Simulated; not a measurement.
ZrN2H5ClF2: molecular dynamics (part 1 of 5)

The run: molecular dynamics of ZrN2H5ClF2. Method and program: RKS B3LYP/def2-SVP.

It belongs to a series of runs on one base structure; here: dynamics from the highest image of the converged band. Figures and captions count atoms from 1; the log counts them from 0 in places.

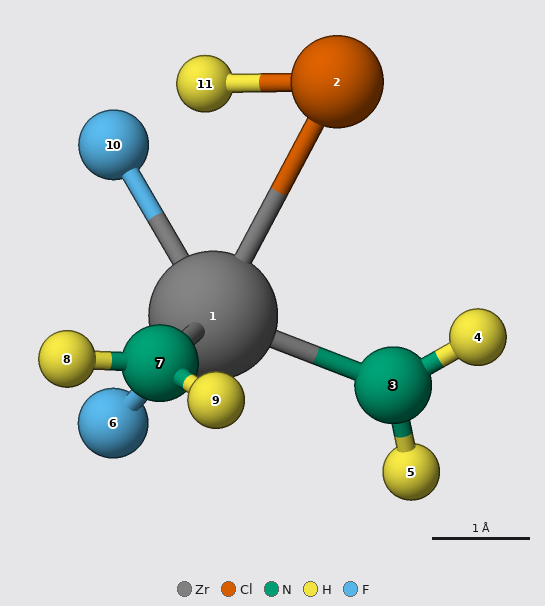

Figure 1. The input geometry (ball-and-stick view, seen at a tilt; atoms are numbered from 1 in the order of the input). Sticks mark near contacts.

## Input file
```yaml
crystal:
  periodic: [false, false, false]
  atoms:
    - { symbol: Zr, position_ang: [-0.356472, -0.005661, -0.154782] }
    - { symbol: Cl, position_ang: [0.251729, -0.842178, 2.431699] }
    - { symbol: "N", position_ang: [1.653502, 0.084748, -0.400219] }
    - { symbol: H, position_ang: [2.368288, -0.204447, 0.266148] }
    - { symbol: H, position_ang: [2.102242, 0.57433, -1.176409] }
    - { symbol: F, position_ang: [-0.951284, 1.385345, -1.33362] }
    - { symbol: "N", position_ang: [-1.001292, -1.737599, -0.976067] }
    - { symbol: H, position_ang: [-1.981381, -1.931813, -1.188289] }
    - { symbol: H, position_ang: [-0.437159, -2.521066, -1.302689] }
    - { symbol: F, position_ang: [-1.703696, 0.571776, 1.397528] }
    - { symbol: H, position_ang: [-0.990776, -0.033436, 2.1761] }
basis:
  gaussian: { orbitals: def2-SVP }
hamiltonian:
  xc: b3lyp
md:
  timestep: 0.5
  n_steps: 200
  ensemble: nve
  temperature: 100.0
  initial_velocities: maxwell_boltzmann
  seed: 7947
```

Run on 4 threads of Arm Neoverse V1, 24 GiB of memory available, shared host.

Launch command:
```bash
dft run input.yaml --threads 4 --pin off --max-ram 5120MiB --backend cpu --events-out ev --progress --plain --runs-dir out
```

## The program's output
```
Engine: dft, aarch64-unknown-linux-gnu
Functional definition: B3LYP
  parameter a0 = 0.2
  parameter ax = 0.72
  parameter ac = 0.81
  exchange = (1 - a0 - ax)*slater_x + ax*b88_x + a0*exact_x
  correlation = (1 - ac)*vwn_rpa_c + ac*lyp_c
1397 factors; integrals over basis functions are off by at most 3.9e-4 eV
mean field evaluation 1: about -22278.2860 eV, gradient 9.5e1 eV
mean field evaluation 2: about -22183.4048 eV, gradient 2.2e2 eV
mean field evaluation 4: about -22295.3845 eV, gradient 1.1e1 eV
mean field evaluation 8: about -22295.7006 eV, gradient 3.6e-1 eV
mean field evaluation 16: about -22295.7009 eV, gradient 7.8e-5 eV
mean field -22295.70088707 eV, -819.3518950309 hartree, gradient 1.3e-5 eV, S^2 0.000000; 0 other end points of the search recorded, 0 dependent functions left out
the calculation of the forces begins
reference -22295.70125091 eV, -819.3519084018 hartree; 33, 33 occupied and 97, 97 virtual orbitals, 1397 factors
md step     0: t =     0.00 fs  T =   100.0 K  F+E_penalty+E_count = -22295.70088707 eV  E_kin = 0.116334 eV  conserved = -22295.58455307 eV  (30 SCF iters)
these checks for a lower state are left out or cut short: starts, cluster_reference, orbital_swaps, neighbouring_geometries, increment
1397 factors; integrals over basis functions are off by at most 3.9e-4 eV
mean field -22295.69967959 eV, -819.3518506571 hartree, gradient 2.6e-5 eV, S^2 0.000000; 0 other end points of the search recorded, 0 dependent functions left out
the calculation of the forces begins
reference -22295.70004357 eV, -819.3518640331 hartree; 33, 33 occupied and 97, 97 virtual orbitals, 1397 factors
md step     1: t =     0.50 fs  T =    99.0 K  F+E_penalty+E_count = -22295.69967959 eV  E_kin = 0.115151 eV  conserved = -22295.58452859 eV  (26 SCF iters)
[... from here on the SCF iterations and repeated set-up lines of each step are left out, up to the last step ...]
md step     2: t =     1.00 fs  T =    96.3 K  F+E_penalty+E_count = -22295.69652797 eV  E_kin = 0.112064 eV  conserved = -22295.58446402 eV  (26 SCF iters)
md step     3: t =     1.50 fs  T =    92.9 K  F+E_penalty+E_count = -22295.69244010 eV  E_kin = 0.108053 eV  conserved = -22295.58438717 eV  (27 SCF iters)
md step     4: t =     2.00 fs  T =    89.6 K  F+E_penalty+E_count = -22295.68861310 eV  E_kin = 0.104282 eV  conserved = -22295.58433138 eV  (27 SCF iters)
md step     5: t =     2.50 fs  T =    87.3 K  F+E_penalty+E_count = -22295.68591615 eV  E_kin = 0.101596 eV  conserved = -22295.58432009 eV  (27 SCF iters)
md step     6: t =     3.00 fs  T =    86.1 K  F+E_penalty+E_count = -22295.68452629 eV  E_kin = 0.100170 eV  conserved = -22295.58435619 eV  (26 SCF iters)
md step     7: t =     3.50 fs  T =    85.5 K  F+E_penalty+E_count = -22295.68388316 eV  E_kin = 0.099462 eV  conserved = -22295.58442101 eV  (27 SCF iters)
md step     8: t =     4.00 fs  T =    84.7 K  F+E_penalty+E_count = -22295.68297570 eV  E_kin = 0.098492 eV  conserved = -22295.58448398 eV  (28 SCF iters)
md step     9: t =     4.50 fs  T =    82.8 K  F+E_penalty+E_count = -22295.68081759 eV  E_kin = 0.096301 eV  conserved = -22295.58451643 eV  (28 SCF iters)
md step    10: t =     5.00 fs  T =    79.4 K  F+E_penalty+E_count = -22295.67689634 eV  E_kin = 0.092393 eV  conserved = -22295.58450315 eV  (27 SCF iters)
md step    11: t =     5.50 fs  T =    74.8 K  F+E_penalty+E_count = -22295.67141147 eV  E_kin = 0.086964 eV  conserved = -22295.58444764 eV  (27 SCF iters)
md step    12: t =     6.00 fs  T =    69.5 K  F+E_penalty+E_count = -22295.66521476 eV  E_kin = 0.080842 eV  conserved = -22295.58437246 eV  (27 SCF iters)
md step    13: t =     6.50 fs  T =    64.6 K  F+E_penalty+E_count = -22295.65947154 eV  E_kin = 0.075164 eV  conserved = -22295.58430796 eV  (27 SCF iters)
md step    14: t =     7.00 fs  T =    60.9 K  F+E_penalty+E_count = -22295.65518406 eV  E_kin = 0.070903 eV  conserved = -22295.58428092 eV  (27 SCF iters)
md step    15: t =     7.50 fs  T =    58.9 K  F+E_penalty+E_count = -22295.65277173 eV  E_kin = 0.068469 eV  conserved = -22295.58430272 eV  (27 SCF iters)
md step    16: t =     8.00 fs  T =    58.1 K  F+E_penalty+E_count = -22295.65189826 eV  E_kin = 0.067535 eV  conserved = -22295.58436288 eV  (27 SCF iters)
md step    17: t =     8.50 fs  T =    57.8 K  F+E_penalty+E_count = -22295.65163463 eV  E_kin = 0.067201 eV  conserved = -22295.58443375 eV  (27 SCF iters)
md step    18: t =     9.00 fs  T =    57.1 K  F+E_penalty+E_count = -22295.65088774 eV  E_kin = 0.066405 eV  conserved = -22295.58448300 eV  (27 SCF iters)
md step    19: t =     9.50 fs  T =    55.4 K  F+E_penalty+E_count = -22295.64890112 eV  E_kin = 0.064413 eV  conserved = -22295.58448820 eV  (27 SCF iters)
md step    20: t =    10.00 fs  T =    52.6 K  F+E_penalty+E_count = -22295.64560301 eV  E_kin = 0.061156 eV  conserved = -22295.58444652 eV  (27 SCF iters)
md step    21: t =    10.50 fs  T =    49.2 K  F+E_penalty+E_count = -22295.64164897 eV  E_kin = 0.057273 eV  conserved = -22295.58437613 eV  (27 SCF iters)
md step    22: t =    11.00 fs  T =    46.3 K  F+E_penalty+E_count = -22295.63813854 eV  E_kin = 0.053830 eV  conserved = -22295.58430834 eV  (30 SCF iters)
md step    23: t =    11.50 fs  T =    44.6 K  F+E_penalty+E_count = -22295.63612870 eV  E_kin = 0.051855 eV  conserved = -22295.58427357 eV  (27 SCF iters)
md step    24: t =    12.00 fs  T =    44.6 K  F+E_penalty+E_count = -22295.63616266 eV  E_kin = 0.051876 eV  conserved = -22295.58428709 eV  (27 SCF iters)
md step    25: t =    12.50 fs  T =    46.2 K  F+E_penalty+E_count = -22295.63803235 eV  E_kin = 0.053690 eV  conserved = -22295.58434223 eV  (27 SCF iters)
md step    26: t =    13.00 fs  T =    48.5 K  F+E_penalty+E_count = -22295.64088033 eV  E_kin = 0.056466 eV  conserved = -22295.58441420 eV  (27 SCF iters)
md step    27: t =    13.50 fs  T =    50.8 K  F+E_penalty+E_count = -22295.64358344 eV  E_kin = 0.059111 eV  conserved = -22295.58447213 eV  (27 SCF iters)
md step    28: t =    14.00 fs  T =    52.2 K  F+E_penalty+E_count = -22295.64523428 eV  E_kin = 0.060742 eV  conserved = -22295.58449229 eV  (26 SCF iters)
md step    29: t =    14.50 fs  T =    52.5 K  F+E_penalty+E_count = -22295.64551264 eV  E_kin = 0.061045 eV  conserved = -22295.58446744 eV  (27 SCF iters)
md step    30: t =    15.00 fs  T =    51.9 K  F+E_penalty+E_count = -22295.64480104 eV  E_kin = 0.060392 eV  conserved = -22295.58440903 eV  (27 SCF iters)
md step    31: t =    15.50 fs  T =    51.3 K  F+E_penalty+E_count = -22295.64400572 eV  E_kin = 0.059663 eV  conserved = -22295.58434282 eV  (27 SCF iters)
md step    32: t =    16.00 fs  T =    51.5 K  F+E_penalty+E_count = -22295.64415354 eV  E_kin = 0.059855 eV  conserved = -22295.58429875 eV  (27 SCF iters)
md step    33: t =    16.50 fs  T =    53.0 K  F+E_penalty+E_count = -22295.64592639 eV  E_kin = 0.061628 eV  conserved = -22295.58429789 eV  (27 SCF iters)
md step    34: t =    17.00 fs  T =    55.9 K  F+E_penalty+E_count = -22295.64933492 eV  E_kin = 0.064992 eV  conserved = -22295.58434243 eV  (27 SCF iters)
md step    35: t =    17.50 fs  T =    59.5 K  F+E_penalty+E_count = -22295.65368640 eV  E_kin = 0.069273 eV  conserved = -22295.58441387 eV  (27 SCF iters)
md step    36: t =    18.00 fs  T =    63.1 K  F+E_penalty+E_count = -22295.65787160 eV  E_kin = 0.073390 eV  conserved = -22295.58448142 eV  (27 SCF iters)
md step    37: t =    18.50 fs  T =    65.6 K  F+E_penalty+E_count = -22295.66084294 eV  E_kin = 0.076327 eV  conserved = -22295.58451590 eV  (27 SCF iters)
md step    38: t =    19.00 fs  T =    66.7 K  F+E_penalty+E_count = -22295.66206658 eV  E_kin = 0.077564 eV  conserved = -22295.58450296 eV  (27 SCF iters)
md step    39: t =    19.50 fs  T =    66.4 K  F+E_penalty+E_count = -22295.66174548 eV  E_kin = 0.077296 eV  conserved = -22295.58444927 eV  (27 SCF iters)
md step    40: t =    20.00 fs  T =    65.6 K  F+E_penalty+E_count = -22295.66071525 eV  E_kin = 0.076336 eV  conserved = -22295.58437961 eV  (27 SCF iters)
md step    41: t =    20.50 fs  T =    65.1 K  F+E_penalty+E_count = -22295.66005887 eV  E_kin = 0.075733 eV  conserved = -22295.58432581 eV  (27 SCF iters)
md step    42: t =    21.00 fs  T =    65.6 K  F+E_penalty+E_count = -22295.66061351 eV  E_kin = 0.076302 eV  conserved = -22295.58431193 eV  (27 SCF iters)
md step    43: t =    21.50 fs  T =    67.3 K  F+E_penalty+E_count = -22295.66259723 eV  E_kin = 0.078254 eV  conserved = -22295.58434320 eV  (27 SCF iters)
md step    44: t =    22.00 fs  T =    69.7 K  F+E_penalty+E_count = -22295.66552671 eV  E_kin = 0.081122 eV  conserved = -22295.58440423 eV  (27 SCF iters)
md step    45: t =    22.50 fs  T =    72.2 K  F+E_penalty+E_count = -22295.66845350 eV  E_kin = 0.083986 eV  conserved = -22295.58446728 eV  (30 SCF iters)
md step    46: t =    23.00 fs  T =    73.8 K  F+E_penalty+E_count = -22295.67039464 eV  E_kin = 0.085890 eV  conserved = -22295.58450509 eV  (27 SCF iters)
md step    47: t =    23.50 fs  T =    74.1 K  F+E_penalty+E_count = -22295.67075874 eV  E_kin = 0.086257 eV  conserved = -22295.58450206 eV  (27 SCF iters)
md step    48: t =    24.00 fs  T =    73.2 K  F+E_penalty+E_count = -22295.66959183 eV  E_kin = 0.085132 eV  conserved = -22295.58445947 eV  (27 SCF iters)
md step    49: t =    24.50 fs  T =    71.5 K  F+E_penalty+E_count = -22295.66755580 eV  E_kin = 0.083160 eV  conserved = -22295.58439540 eV  (27 SCF iters)
md step    50: t =    25.00 fs  T =    69.9 K  F+E_penalty+E_count = -22295.66565022 eV  E_kin = 0.081313 eV  conserved = -22295.58433676 eV  (27 SCF iters)
md step    51: t =    25.50 fs  T =    69.2 K  F+E_penalty+E_count = -22295.66478869 eV  E_kin = 0.080479 eV  conserved = -22295.58430927 eV  (27 SCF iters)
md step    52: t =    26.00 fs  T =    69.7 K  F+E_penalty+E_count = -22295.66539884 eV  E_kin = 0.081073 eV  conserved = -22295.58432581 eV  (27 SCF iters)
md step    53: t =    26.50 fs  T =    71.2 K  F+E_penalty+E_count = -22295.66722428 eV  E_kin = 0.082844 eV  conserved = -22295.58437980 eV  (27 SCF iters)
md step    54: t =    27.00 fs  T =    73.0 K  F+E_penalty+E_count = -22295.66942786 eV  E_kin = 0.084980 eV  conserved = -22295.58444769 eV  (27 SCF iters)
md step    55: t =    27.50 fs  T =    74.3 K  F+E_penalty+E_count = -22295.67095790 eV  E_kin = 0.086458 eV  conserved = -22295.58449953 eV  (27 SCF iters)
md step    56: t =    28.00 fs  T =    74.4 K  F+E_penalty+E_count = -22295.67101292 eV  E_kin = 0.086500 eV  conserved = -22295.58451271 eV  (27 SCF iters)
md step    57: t =    28.50 fs  T =    73.0 K  F+E_penalty+E_count = -22295.66939420 eV  E_kin = 0.084913 eV  conserved = -22295.58448150 eV  (27 SCF iters)
md step    58: t =    29.00 fs  T =    70.6 K  F+E_penalty+E_count = -22295.66659058 eV  E_kin = 0.082170 eV  conserved = -22295.58442024 eV  (27 SCF iters)
md step    59: t =    29.50 fs  T =    68.1 K  F+E_penalty+E_count = -22295.66355715 eV  E_kin = 0.079201 eV  conserved = -22295.58435642 eV  (27 SCF iters)
md step    60: t =    30.00 fs  T =    66.2 K  F+E_penalty+E_count = -22295.66128957 eV  E_kin = 0.076972 eV  conserved = -22295.58431802 eV  (27 SCF iters)
md step    61: t =    30.50 fs  T =    65.4 K  F+E_penalty+E_count = -22295.66038985 eV  E_kin = 0.076069 eV  conserved = -22295.58432062 eV  (27 SCF iters)
md step    62: t =    31.00 fs  T =    65.7 K  F+E_penalty+E_count = -22295.66082414 eV  E_kin = 0.076464 eV  conserved = -22295.58436049 eV  (27 SCF iters)
md step    63: t =    31.50 fs  T =    66.7 K  F+E_penalty+E_count = -22295.66197778 eV  E_kin = 0.077560 eV  conserved = -22295.58441762 eV  (27 SCF iters)
md step    64: t =    32.00 fs  T =    67.5 K  F+E_penalty+E_count = -22295.66296431 eV  E_kin = 0.078498 eV  conserved = -22295.58446586 eV  (27 SCF iters)
md step    65: t =    32.50 fs  T =    67.5 K  F+E_penalty+E_count = -22295.66303249 eV  E_kin = 0.078548 eV  conserved = -22295.58448458 eV  (26 SCF iters)
md step    66: t =    33.00 fs  T =    66.6 K  F+E_penalty+E_count = -22295.66189043 eV  E_kin = 0.077424 eV  conserved = -22295.58446646 eV  (27 SCF iters)
md step    67: t =    33.50 fs  T =    64.8 K  F+E_penalty+E_count = -22295.65982237 eV  E_kin = 0.075403 eV  conserved = -22295.58441972 eV  (27 SCF iters)
md step    68: t =    34.00 fs  T =    62.9 K  F+E_penalty+E_count = -22295.65756093 eV  E_kin = 0.073196 eV  conserved = -22295.58436445 eV  (31 SCF iters)
md step    69: t =    34.50 fs  T =    61.6 K  F+E_penalty+E_count = -22295.65596859 eV  E_kin = 0.071643 eV  conserved = -22295.58432552 eV  (26 SCF iters)
md step    70: t =    35.00 fs  T =    61.3 K  F+E_penalty+E_count = -22295.65565118 eV  E_kin = 0.071330 eV  conserved = -22295.58432156 eV  (26 SCF iters)
md step    71: t =    35.50 fs  T =    62.2 K  F+E_penalty+E_count = -22295.65666954 eV  E_kin = 0.072313 eV  conserved = -22295.58435605 eV  (26 SCF iters)
md step    72: t =    36.00 fs  T =    63.7 K  F+E_penalty+E_count = -22295.65848781 eV  E_kin = 0.074073 eV  conserved = -22295.58441467 eV  (26 SCF iters)
md step    73: t =    36.50 fs  T =    65.1 K  F+E_penalty+E_count = -22295.66019692 eV  E_kin = 0.075726 eV  conserved = -22295.58447128 eV  (27 SCF iters)
md step    74: t =    37.00 fs  T =    65.7 K  F+E_penalty+E_count = -22295.66091990 eV  E_kin = 0.076420 eV  conserved = -22295.58449995 eV  (27 SCF iters)
md step    75: t =    37.50 fs  T =    65.1 K  F+E_penalty+E_count = -22295.66021385 eV  E_kin = 0.075727 eV  conserved = -22295.58448688 eV  (27 SCF iters)
md step    76: t =    38.00 fs  T =    63.5 K  F+E_penalty+E_count = -22295.65828368 eV  E_kin = 0.073847 eV  conserved = -22295.58443671 eV  (27 SCF iters)
md step    77: t =    38.50 fs  T =    61.5 K  F+E_penalty+E_count = -22295.65591014 eV  E_kin = 0.071540 eV  conserved = -22295.58437047 eV  (27 SCF iters)
md step    78: t =    39.00 fs  T =    60.0 K  F+E_penalty+E_count = -22295.65412342 eV  E_kin = 0.069807 eV  conserved = -22295.58431609 eV  (26 SCF iters)
md step    79: t =    39.50 fs  T =    59.7 K  F+E_penalty+E_count = -22295.65377016 eV  E_kin = 0.069475 eV  conserved = -22295.58429541 eV  (26 SCF iters)
md step    80: t =    40.00 fs  T =    60.9 K  F+E_penalty+E_count = -22295.65517287 eV  E_kin = 0.070858 eV  conserved = -22295.58431488 eV  (26 SCF iters)
md step    81: t =    40.50 fs  T =    63.3 K  F+E_penalty+E_count = -22295.65803157 eV  E_kin = 0.073669 eV  conserved = -22295.58436289 eV  (26 SCF iters)
md step    82: t =    41.00 fs  T =    66.3 K  F+E_penalty+E_count = -22295.66159933 eV  E_kin = 0.077182 eV  conserved = -22295.58441710 eV  (26 SCF iters)
md step    83: t =    41.50 fs  T =    69.3 K  F+E_penalty+E_count = -22295.66502834 eV  E_kin = 0.080573 eV  conserved = -22295.58445505 eV  (27 SCF iters)
md step    84: t =    42.00 fs  T =    71.6 K  F+E_penalty+E_count = -22295.66772186 eV  E_kin = 0.083259 eV  conserved = -22295.58446322 eV  (27 SCF iters)
md step    85: t =    42.50 fs  T =    73.2 K  F+E_penalty+E_count = -22295.66954845 eV  E_kin = 0.085107 eV  conserved = -22295.58444136 eV  (27 SCF iters)
md step    86: t =    43.00 fs  T =    74.3 K  F+E_penalty+E_count = -22295.67084838 eV  E_kin = 0.086447 eV  conserved = -22295.58440165 eV  (27 SCF iters)
md step    87: t =    43.50 fs  T =    75.5 K  F+E_penalty+E_count = -22295.67224282 eV  E_kin = 0.087879 eV  conserved = -22295.58436360 eV  (27 SCF iters)
md step    88: t =    44.00 fs  T =    77.3 K  F+E_penalty+E_count = -22295.67432706 eV  E_kin = 0.089981 eV  conserved = -22295.58434653 eV  (27 SCF iters)
md step    89: t =    44.50 fs  T =    80.0 K  F+E_penalty+E_count = -22295.67737318 eV  E_kin = 0.093013 eV  conserved = -22295.58436003 eV  (27 SCF iters)
md step    90: t =    45.00 fs  T =    83.2 K  F+E_penalty+E_count = -22295.68118085 eV  E_kin = 0.096782 eV  conserved = -22295.58439910 eV  (26 SCF iters)
md step    91: t =    45.50 fs  T =    86.6 K  F+E_penalty+E_count = -22295.68515440 eV  E_kin = 0.100709 eV  conserved = -22295.58444562 eV  (27 SCF iters)
md step    92: t =    46.00 fs  T =    89.5 K  F+E_penalty+E_count = -22295.68858162 eV  E_kin = 0.104104 eV  conserved = -22295.58447717 eV  (31 SCF iters)
md step    93: t =    46.50 fs  T =    91.6 K  F+E_penalty+E_count = -22295.69098245 eV  E_kin = 0.106505 eV  conserved = -22295.58447738 eV  (27 SCF iters)
md step    94: t =    47.00 fs  T =    92.8 K  F+E_penalty+E_count = -22295.69235990 eV  E_kin = 0.107915 eV  conserved = -22295.58444444 eV  (27 SCF iters)
md step    95: t =    47.50 fs  T =    93.6 K  F+E_penalty+E_count = -22295.69322806 eV  E_kin = 0.108836 eV  conserved = -22295.58439221 eV  (26 SCF iters)
md step    96: t =    48.00 fs  T =    94.6 K  F+E_penalty+E_count = -22295.69439792 eV  E_kin = 0.110054 eV  conserved = -22295.58434403 eV  (26 SCF iters)
md step    97: t =    48.50 fs  T =    96.5 K  F+E_penalty+E_count = -22295.69661588 eV  E_kin = 0.112294 eV  conserved = -22295.58432216 eV  (26 SCF iters)
md step    98: t =    49.00 fs  T =    99.6 K  F+E_penalty+E_count = -22295.70021955 eV  E_kin = 0.115882 eV  conserved = -22295.58433724 eV  (26 SCF iters)
md step    99: t =    49.50 fs  T =   103.7 K  F+E_penalty+E_count = -22295.70497190 eV  E_kin = 0.120588 eV  conserved = -22295.58438372 eV  (26 SCF iters)
md step   100: t =    50.00 fs  T =   108.1 K  F+E_penalty+E_count = -22295.71014642 eV  E_kin = 0.125704 eV  conserved = -22295.58444280 eV  (26 SCF iters)
md step   101: t =    50.50 fs  T =   112.0 K  F+E_penalty+E_count = -22295.71481722 eV  E_kin = 0.130326 eV  conserved = -22295.58449154 eV  (27 SCF iters)
md step   102: t =    51.00 fs  T =   114.9 K  F+E_penalty+E_count = -22295.71821700 eV  E_kin = 0.133705 eV  conserved = -22295.58451228 eV  (27 SCF iters)
md step   103: t =    51.50 fs  T =   116.5 K  F+E_penalty+E_count = -22295.72001531 eV  E_kin = 0.135517 eV  conserved = -22295.58449864 eV  (27 SCF iters)
md step   104: t =    52.00 fs  T =   116.9 K  F+E_penalty+E_count = -22295.72042122 eV  E_kin = 0.135964 eV  conserved = -22295.58445681 eV  (27 SCF iters)
md step   105: t =    52.50 fs  T =   116.6 K  F+E_penalty+E_count = -22295.72008737 eV  E_kin = 0.135685 eV  conserved = -22295.58440285 eV  (27 SCF iters)
md step   106: t =    53.00 fs  T =   116.5 K  F+E_penalty+E_count = -22295.71985734 eV  E_kin = 0.135500 eV  conserved = -22295.58435708 eV  (27 SCF iters)
md step   107: t =    53.50 fs  T =   117.0 K  F+E_penalty+E_count = -22295.72044652 eV  E_kin = 0.136110 eV  conserved = -22295.58433659 eV  (27 SCF iters)
md step   108: t =    54.00 fs  T =   118.5 K  F+E_penalty+E_count = -22295.72217572 eV  E_kin = 0.137828 eV  conserved = -22295.58434801 eV  (27 SCF iters)
md step   109: t =    54.50 fs  T =   120.8 K  F+E_penalty+E_count = -22295.72486766 eV  E_kin = 0.140483 eV  conserved = -22295.58438474 eV  (27 SCF iters)
```

The B3LYP/def2-SVP dynamics run behind this (11 atoms in its input) took 8.8 min (wall time) on 4 threads of Arm Neoverse V1. The machine was shared, so the time is rough. The program was a development build.
